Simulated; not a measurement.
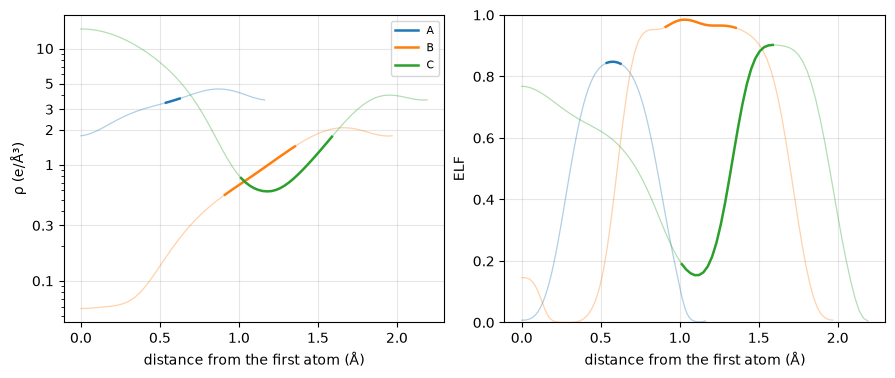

The picture shows: AlAuC4N4. Valence electron density and ELF along straight lines between neighbouring atoms. Thin, pale parts lie inside the atomic spheres.

Space group P-43m; a structure generated by program, which may or may not match a known phase.

Method: DFT PBE, scalar-relativistic, plane waves, PAW.

The density is the valence pseudo-density of a PAW calculation; it isn't the true density close to the nuclei.

Question: Which curve belongs to which contact (Al–C, Au–N and C–N)? The first atom named is at distance zero.

Answer: Curve A: C–N (1.16 Å): ρ is about 3.6 e/Å³ halfway; the ELF peaks at about 0.85 between the atoms (inside overlapping PAW spheres, so only a guide) (a multiple bond). Curve B: Al–C (1.97 Å): ρ at the midpoint is about 0.65 e/Å³; the ELF peaks at about 1 between the atoms; a shared but strongly polarised pair. Curve C: Au–N (2.19 Å): ρ is about 0.63 e/Å³ halfway; the ELF peaks at about 0.90 in the valence shell of N, 0.6 Å from its nucleus, and drops to about 0.15 between the two atoms.

Timing: the PBE single point behind this (10 atoms in its input) took 3 min of wall time on one thread of Intel Xeon Platinum 8488C (Sapphire Rapids), with a peak memory of 0.85 GiB. The host was shared, and the program was a development build.
